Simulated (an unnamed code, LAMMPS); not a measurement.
# Li+ triflate in gamma-butyrolactone and sulfolane and fluoroethylene carbonate at 410 K (233 atoms): a short ab initio trajectory, part 3 of 3

Aim: follow Li+ triflate in gamma-butyrolactone and sulfolane and fluoroethylene carbonate at 410 K (233 atoms) for a short time with forces from DFT, then look at structure and electrons in the last frame.

unnamed code; Kohn-Sham DFT, PBE+D3(BJ), PAW (set soft_2), plane waves.

The cell: 45 O, 9 S, 65 C, 101 H, 11 F and 2 Li. The network of contacts between molecules at the start is that of the classical potential that made the cell. The density was typed from a rule of thumb and may lie off the real one at this temperature. The Brillouin zone is sampled at Γ only, in a cell whose shortest periodic width is 14 Å.

So far. Step 4 (Dynamics at 410 K): Over the second half of 30 fs the temperature averages 440 K, rising from about 426 to 457 K (means over the first and last quarter of that half). The conserved energy stays within 0.14 meV/atom, peak to peak. From first frame to last H has the largest mean square displacement, 0.11 Å² at the end; the farthest move is 0.74 Å. The run spans 0.03 ps, too short for its means to be equilibrium values.

## (6) Single point at the last frame

The last frame is solved again with fuller output, to read the electronic structure of a thermally displaced geometry.

Input file input.yaml:

```yaml
crystal:
  lattice:
    - [14.10825, 0.0, 0.0]
    - [0.0, 14.10825, 0.0]
    - [0.0, 0.0, 14.10825]
  atoms:
    - { symbol: O, position: [0.81104, 0.20645, 0.83384] }
    - { symbol: S, position: [0.86657, 0.29372, 0.84135] }
    - { symbol: O, position: [0.97124, 0.27964, 0.83636] }
    - { symbol: C, position: [0.8332, 0.38078, 0.74909] }
    - { symbol: C, position: [0.78117, 0.45831, 0.80541] }
    - { symbol: C, position: [0.81919, 0.46689, 0.90721] }
    - { symbol: C, position: [0.83367, 0.37041, 0.94629] }
    - { symbol: H, position: [0.9016, 0.40779, 0.72176] }
    - { symbol: H, position: [0.7868, 0.34693, 0.70209] }
    - { symbol: H, position: [0.78937, 0.52779, 0.77351] }
    - { symbol: H, position: [0.70054, 0.44495, 0.81024] }
    - { symbol: H, position: [0.88843, 0.50503, 0.91169] }
    - { symbol: H, position: [0.76687, 0.50937, 0.95052] }
    - { symbol: H, position: [0.89473, 0.3615, 0.99016] }
    - { symbol: H, position: [0.77, 0.33226, 0.97638] }
    - { symbol: O, position: [0.07598, 0.0925, 0.42751] }
    - { symbol: S, position: [0.10154, 0.04262, 0.51317] }
    - { symbol: O, position: [0.16273, 0.96215, 0.49559] }
    - { symbol: C, position: [0.15191, 0.1245, 0.60932] }
    - { symbol: C, position: [0.08503, 0.09566, 0.69075] }
    - { symbol: C, position: [0.98405, 0.08544, 0.65034] }
    - { symbol: C, position: [0.99315, 0.0091, 0.57299] }
    - { symbol: H, position: [0.22553, 0.10753, 0.62689] }
    - { symbol: H, position: [0.14777, 0.2025, 0.59185] }
    - { symbol: H, position: [0.10486, 0.02628, 0.71869] }
    - { symbol: H, position: [0.08127, 0.14873, 0.74744] }
    - { symbol: H, position: [0.93457, 0.05998, 0.70284] }
    - { symbol: H, position: [0.95635, 0.15189, 0.61077] }
    - { symbol: H, position: [0.99012, 0.9404, 0.60694] }
    - { symbol: H, position: [0.93746, 0.02002, 0.52239] }
    - { symbol: O, position: [0.50548, 0.87692, 0.35219] }
    - { symbol: S, position: [0.53571, 0.80096, 0.41049] }
    [... 195 atom lines left out ...]
    - { symbol: C, position: [0.17555, 0.0428, 0.04277] }
    - { symbol: F, position: [0.11078, 0.11804, 0.04591] }
    - { symbol: F, position: [0.15819, 0.99385, 0.96294] }
    - { symbol: F, position: [0.26637, 0.07838, 0.02409] }
    - { symbol: Li, position: [0.0486, 0.09672, 0.26971] }
    - { symbol: Li, position: [0.72947, 0.63926, 0.3339] }
kpoints:
  mp_grid: { grid: [1, 1, 1] }
hamiltonian:
  xc: pbe
  dispersion: d3bj
scf:
  occupations: { method: fixed }
output:
  forces: true
  stress: true
  populations: true
  dos:
    method: { smearing: { sigma: 0.1 } }
    de: 0.1
    projected: { site_lists: { C: [C], F: [F], H: [H], Li: [Li], O: [O] } }
  eigenvalues: true
  write_density: true
  write_potential: true
  volumetric_format: npy
```

Command:

```console
dft run input.yaml --threads 4 --pin off --max-ram 8192MiB --backend cpu --events-out ev --progress --plain --runs-dir out
```

Numbers of over 12 decimals in the logs are rounded to 6 here.

The program printed:

```text
[...]
Crystal: 233 atoms, lattice volume = 2808.144 Å³
Basis set: ecut = 420 eV, 54891 PW (Γ), exchange–correlation on 192×192×192 points (8 copies of the dense FFT grid, shifted against one another)
Bands: 617, of which v1, the nominal top of the filled ones, is band 384 counted from 1 (383 counted from 0)
Symmetry: 1 space group operations
[...]
k-points: 1
[...]
SCF iter   1: F=—  HF=-60856.301505 eV  |F-HF|=—  |Δ(HF+E_count)|=         —  Δρ=6.44e-3  dr2=1.33e0  ethr=1.77e-3  ⟨swp⟩=4.0  Hψ=2303  notcnv=0  defer=227
[...]
SCF iter  11: F=-60855.953500 eV  HF=-60855.953500 eV  |F-HF|=5.71e-8  |Δ(HF+E_count)|=   1.66e-7  Δρ=1.28e-6  dr2=5.54e-8  ethr=1.30e-11  ⟨swp⟩=20.0  Hψ=6207  notcnv=0
SCF 1 converged in 11 iterations: F = -60855.953500 eV  dr2 = 5.54e-8
[...]
WARN: The input density's exchange-correlation potential varies sharply where the density is thin. Do not read a vacuum level from v_tot or v_xc, or from such a field of the output density. On a cell that repeats whose density bears no net charge and no dipole along the vacuum's axis use v_es (v_loc + v_h of the components); [...]
SCF converged after 11 iterations
Free energy (F): -60855.953500 eV
[...]
Internal energy: -60855.953500 eV  (E = F + TS)
E sigma→0 (E₀):  -60855.953500 eV
Fermi energy:    -0.845800 eV
[...]
--- Forces (eV/Å), atoms counted from 1 ---
  atom   1  O     -0.45057897     0.21829593     0.20854516
  atom   2  S      1.46200572     0.15894439    -0.55796009
  atom   3  O     -1.13012849     0.38414575     0.30635228
  atom   4  C      0.87649452     1.14932422     2.27168330
  atom   5  C     -1.40266345    -0.04022984     0.28969061
  atom   6  C     -0.06468086     1.06246636     0.38854176
  atom   7  C     -0.97150095    -2.15216601    -0.36006528
  atom   8  H     -0.49098092    -0.36863123    -0.22941732
  atom   9  H     -0.57429458    -0.77274889    -1.39193873
  atom  10  H      0.00595044     0.17620129    -0.56863563
  atom  11  H      1.56250690     0.00915235    -0.26543505
  atom  12  H     -0.51579890    -0.21214819    -0.30686512
  atom  13  H      0.61829268    -0.53044102    -0.38923303
  atom  14  H      0.54690833     0.01663075     0.87145905
[...]
atom 232  Li    -0.10926412     0.21376048     0.23920620
  atom 233  Li     0.02389402     0.48208800     0.18860081
  max |Σ_I F_I| component: 1.40e-4 eV/Å
--- Stress (GPa, compression-positive) ---
       -1.265067      -0.162066      -0.259941
       -0.162067      -0.781840      -0.207455
       -0.259941      -0.207455       0.518107
  P = ⅓ Tr σ = -0.5096 GPa (-5.096 kbar)
--- Band table (eV) ---
[...]
--- Löwdin populations: 233 sites ---
  site symbol       q [e]
     0      O      6.7414
     1      S      4.0187
     2      O      6.7639
[...]
232     Li      2.2510
  spilling = 0.015037 (of n_electrons = 768.000000)
```

Run time: 76 s. Hardware: 4 threads of Arm Neoverse V2, shared host; peak memory 4.5 GiB.

The program notes that the exchange-correlation potential is rough where the density is thin.

Read from the output:

```yaml
free_energy: -60855.9535 eV
free_energy_per_atom: -261.1843 eV/atom
scf_cycles: 11
pressure: -0.5096 GPa
r_m_s_force_component: 1.021 eV/Å
longest_force: 4.264 eV/Å
fermi_energy: -0.8458 eV
spacing_of_highest_filled_and_lowest_empty_level: 4.194 eV
spilling_of_the_projection: 0.01504
```

Neighbours are counted within 1.34 Å (H-C), 1.85 Å (C-C), 1.73 Å (C-O), 1.62 Å (C-F), 2.21 Å (C-S), 1.93 Å (O-S), 2.58 Å (O-Li), the cutoffs taken from the dynamics.

Length of the force by element and coordination:

| element | coordination | atoms | mean length of the force (eV/Å) | spread | least | most |
| --- | --- | --- | --- | --- | --- | --- |
| C | all | 65 | 2.14 | 0.854 | 0.499 | 4.26 |
| C | 3 | 10 | 2.49 | 1.04 | 0.499 | 4.21 |
| C | 4 | 55 | 2.08 | 0.798 | 0.596 | 4.26 |
| F | all | 11 | 1.01 | 0.415 | 0.439 | 1.75 |
| H | all | 101 | 1.06 | 0.602 | 0.227 | 2.88 |
| Li | all | 2 | 0.429 | 0.0897 | 0.339 | 0.518 |
| Li | 4 | 1 | 0.339 | 0 | 0.339 | 0.339 |
| Li | 5 | 1 | 0.518 | 0 | 0.518 | 0.518 |
| O | all | 45 | 1.69 | 0.780 | 0.295 | 3.38 |
| O | 1 | 21 | 1.67 | 0.772 | 0.542 | 3.26 |
| O | 2 | 24 | 1.70 | 0.787 | 0.295 | 3.38 |
| S | all | 9 | 2.43 | 1.06 | 0.970 | 4.20 |

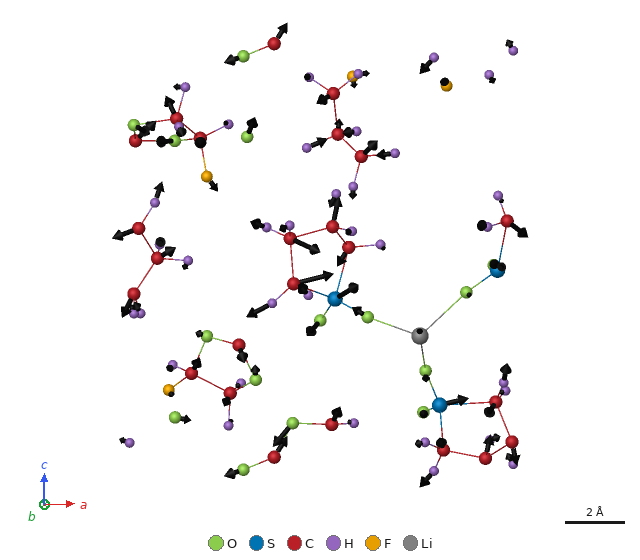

Forces as arrows; the longest in the cell is 4.26 eV/Å. Drawn is a slice 4 Å thick, seen along the normal of the ac plane. Bonds to atoms that aren't drawn are left out.

Löwdin charges by element and coordination (they lack the spilled electrons, 0.050 e an atom on average):

| element | coordination | atoms | mean charge (e) | spread | least | most |
| --- | --- | --- | --- | --- | --- | --- |
| C | all | 65 | -0.0603 | 0.392 | -0.459 | 0.724 |
| C | 3 | 10 | 0.644 | 0.0679 | 0.562 | 0.724 |
| C | 4 | 55 | -0.188 | 0.273 | -0.459 | 0.628 |
| F | all | 11 | -0.253 | 0.0287 | -0.295 | -0.214 |
| H | all | 101 | 0.210 | 0.0216 | 0.159 | 0.249 |
| Li | all | 2 | 0.756 | 0.0067 | 0.749 | 0.762 |
| Li | 4 | 1 | 0.762 | 0 | 0.762 | 0.762 |
| Li | 5 | 1 | 0.749 | 0 | 0.749 | 0.749 |
| O | all | 45 | -0.512 | 0.220 | -0.833 | -0.240 |
| O | 1 | 21 | -0.618 | 0.179 | -0.769 | -0.346 |
| O | 2 | 24 | -0.419 | 0.211 | -0.833 | -0.240 |
| S | all | 9 | 2.06 | 0.130 | 1.96 | 2.32 |

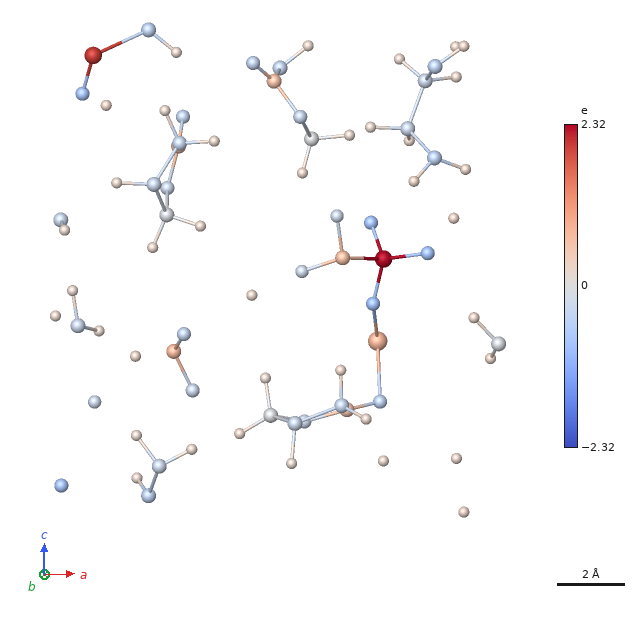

Atoms coloured by Löwdin charge. Drawn is a slice 4 Å thick, seen along the normal of the ac plane. Bonds to atoms that aren't drawn are left out.

Density of states as counts of states in windows of 1 eV (from the Fermi level), total and the larger projections:

| from (eV) | to (eV) | total | O p | C p | H s | F p | C s |
| --- | --- | --- | --- | --- | --- | --- | --- |
| -18 | -17 | 0.3 | 0.0 | 0.0 | 0.0 | 0.0 | 0.0 |
| -17 | -16 | 0.0 | 0.0 | 0.0 | 0.0 | 0.0 | 0.0 |
| -16 | -15 | 1.7 | 0.0 | 0.2 | 0.3 | 0.0 | 1.0 |
| -15 | -14 | 12.4 | 0.0 | 1.3 | 2.1 | 0.0 | 7.1 |
| -14 | -13 | 18.4 | 1.7 | 2.7 | 2.6 | 0.3 | 9.5 |
| -13 | -12 | 16.7 | 0.3 | 1.8 | 3.2 | 0.6 | 8.9 |
| -12 | -11 | 25.9 | 2.7 | 4.2 | 3.7 | 0.9 | 9.6 |
| -11 | -10 | 10.9 | 2.7 | 2.4 | 1.3 | 0.5 | 2.6 |
| -10 | -9 | 17.8 | 4.6 | 5.4 | 1.2 | 1.6 | 2.4 |
| -9 | -8 | 39.0 | 3.5 | 10.7 | 6.8 | 4.3 | 7.4 |
| -8 | -7 | 36.9 | 8.0 | 11.1 | 2.9 | 7.1 | 2.5 |
| -7 | -6 | 49.4 | 11.3 | 23.1 | 7.6 | 0.7 | 1.0 |
| -6 | -5 | 62.3 | 21.1 | 18.2 | 6.6 | 6.1 | 1.2 |
| -5 | -4 | 89.4 | 25.3 | 28.4 | 10.2 | 13.4 | 0.9 |
| -4 | -3 | 58.1 | 14.3 | 19.8 | 7.6 | 13.9 | 0.6 |
| -3 | -2 | 85.5 | 26.4 | 35.7 | 13.1 | 7.2 | 0.7 |
| -2 | -1 | 79.5 | 54.6 | 12.6 | 7.3 | 1.7 | 0.4 |
| -1 | 0 | 45.6 | 31.4 | 9.1 | 2.5 | 0.5 | 0.6 |
| 0 | 1 | 2.5 | 2.4 | 0.0 | 0.0 | 0.0 | 0.0 |
| 1 | 4 | 0.0 | 0.0 | 0.0 | 0.0 | 0.0 | 0.0 |
| 4 | 5 | 13.0 | 4.2 | 6.3 | 1.2 | 0.0 | 0.4 |

With fixed occupations the program's Fermi level is the highest filled level; weight inside the gap is the broadening of levels at its edges.

Between -26 and -18 eV lie 108 more states.

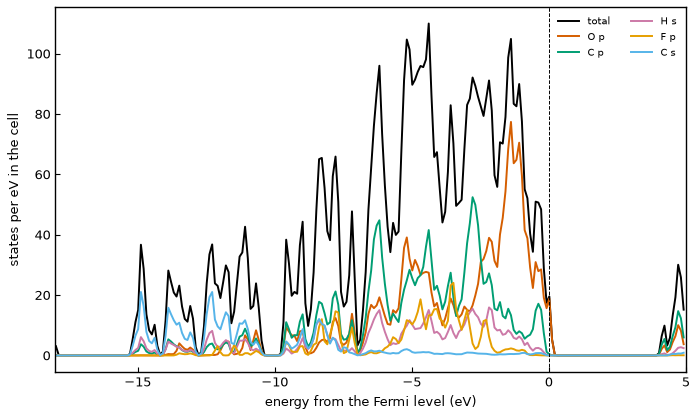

Total and projected density of states, with the broadening of the input.

Not all projections were asked for or kept, so they needn't add up to the total.

The levels nearest the highest filled one (over half full), pooled over k-points and spins:

| level less the highest filled one (eV) | occupation |
| --- | --- |
| -0.296 | 2 |
| -0.268 | 2 |
| -0.239 | 2 |
| -0.217 | 2 |
| -0.0171 | 2 |
| 0 | 2 |
| 4.19 | 0 |
| 4.50 | 0 |
| 4.65 | 0 |
| 4.72 | 0 |
| 4.77 | 0 |
| 4.82 | 0 |

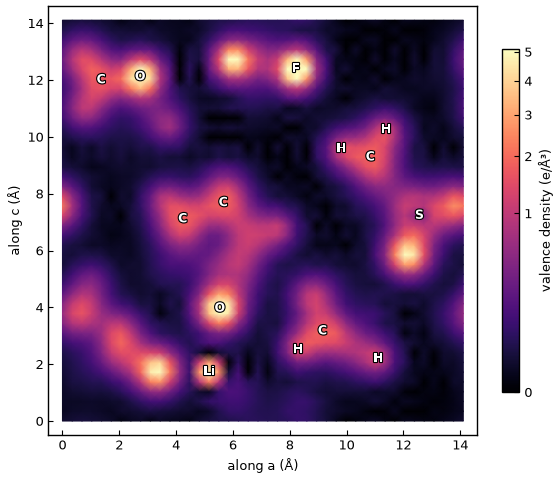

Valence density in the ac plane at fractional y = 0.088, with atoms of O and C and S and H and F and Li within 0.2 Å of it. It is the smooth field of the valence electrons, not physical close to the nuclei. The map starts off the cell's origin, so that atoms lie inside it. The colour scale is stretched toward low values.

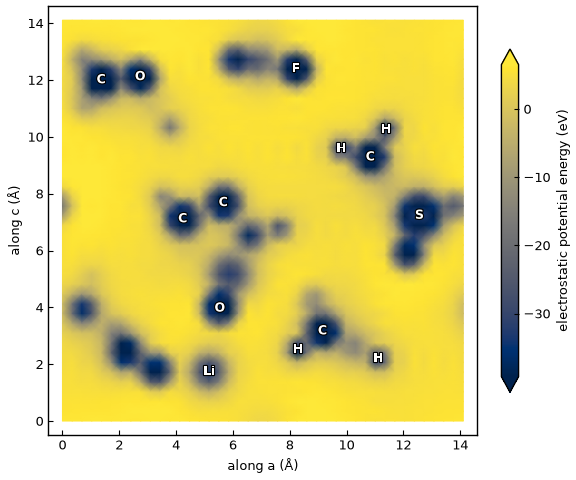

Electrostatic potential energy in the ac plane at fractional y = 0.088, with atoms of O and C and S and H and F and Li within 0.2 Å of it. With pseudopotentials it is smooth inside the atoms' cores, unlike the true potential. The map starts off the cell's origin, so that atoms lie inside it.

Mean Löwdin charges: C -0.06, F -0.25, H +0.21, Li +0.76, O -0.51, S +2.06 e (they miss 1.5 % of the electrons, so they add up to more than the cell's charge). The largest share in the top eV of filled states is O p (72 % of the projected weight), and in the lowest eV of empty states C p (50 % of the projected weight).

A closer look about C36, which bears the longest force: 9 atoms, nearest first, numbered in the order of the input, with positions taken from that point.

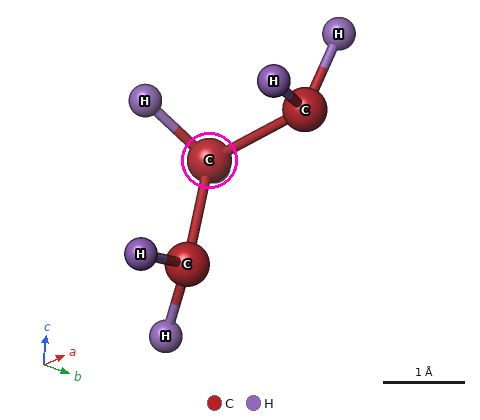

The atoms of the table, within 2.3 Å (arrows a, b, c point along x, y, z); some may hide others; the central atom is ringed.

| atom | x | y | z | distance (Å) | bonds | Löwdin charge (e) | Fx | Fy | Fz (eV/Å) |
| --- | --- | --- | --- | --- | --- | --- | --- | --- | --- |
| C36 | 0.00 | 0.00 | 0.00 | 0.00 | 4 | -0.29 | 2.66 | -3.16 | -1.06 |
| H43 | -0.76 | 0.63 | 0.33 | 1.04 | 1 | 0.23 | -1.36 | 1.53 | 0.39 |
| H42 | -0.09 | -0.99 | 0.53 | 1.12 | 1 | 0.20 | -0.73 | 0.65 | -0.41 |
| C35 | 1.47 | 0.33 | 0.36 | 1.55 | 4 | -0.25 | 0.55 | -0.19 | 2.70 |
| C37 | 0.10 | -0.30 | -1.52 | 1.55 | 4 | -0.42 | 3.74 | -0.89 | 1.00 |
| H40 | 2.07 | -0.61 | 0.29 | 2.17 | 1 | 0.18 | -0.30 | 0.63 | -0.12 |
| H41 | 1.62 | 0.67 | 1.45 | 2.27 | 1 | 0.17 | -0.55 | -0.55 | -1.04 |
| H45 | -0.61 | -0.03 | -2.20 | 2.29 | 1 | 0.22 | -2.39 | 0.83 | -1.36 |
| H44 | 0.52 | -1.34 | -1.82 | 2.32 | 1 | 0.21 | -0.75 | 1.46 | 0.84 |

The column of bonds counts only the pairs H-C within 1.34 Å, C-C within 1.85 Å, C-O within 1.73 Å, C-F within 1.62 Å, C-S within 2.21 Å, O-S within 1.93 Å, O-Li within 2.58 Å; other neighbours, such as metal atoms beside each other in a compound, aren't counted, and periodic images can show an atom twice.

## (7) What came out

* mean temperature, second half: 439.9 K
* temperature swing, second half: 18.65 K
* slope of the conserved energy against time, by least squares: -0.1012 meV/atom/ps
* free energy per atom: -261.1843 eV/atom
* pressure: -0.5096 GPa
* r.m.s. force component: 1.021 eV/Å
* gap (highest filled to lowest empty level): 4.194 eV
* wall time of the 3 DFT runs: 29 min

What this shows: Over the second half of 30 fs the temperature averages 440 K, rising from about 426 to 457 K (means over the first and last quarter of that half). The conserved energy stays within 0.14 meV/atom, peak to peak. The run spans 0.03 ps, too short for its means to be equilibrium values. By these cutoffs 85 % of C atoms have 4, all F atoms have 1, all H atoms have 1 and 50 % of Li atoms have 4 and as many 5 bonded neighbours. Between filled and empty levels lie 4.19 eV (at Γ alone); a semilocal functional tends to put such gaps too low. In a disordered cell it changes from sample to sample and from frame to frame.

Caveats: The network of contacts between molecules at the start is that of the classical potential that made the cell; DFT moved the atoms only locally, and no bond changed. The pressure of a single frame lacks the kinetic term, about 0.50 GPa here.

[Logs are printed without paths, hosts, clocks, repeated set-up lines and the standing remarks that a program may print on its own settings, such as how far it seeks lower states.]

[Hosts, paths, dates, database ids (printed as entryN), source tags and the programs' standing remarks are cut or masked in the printed files.]
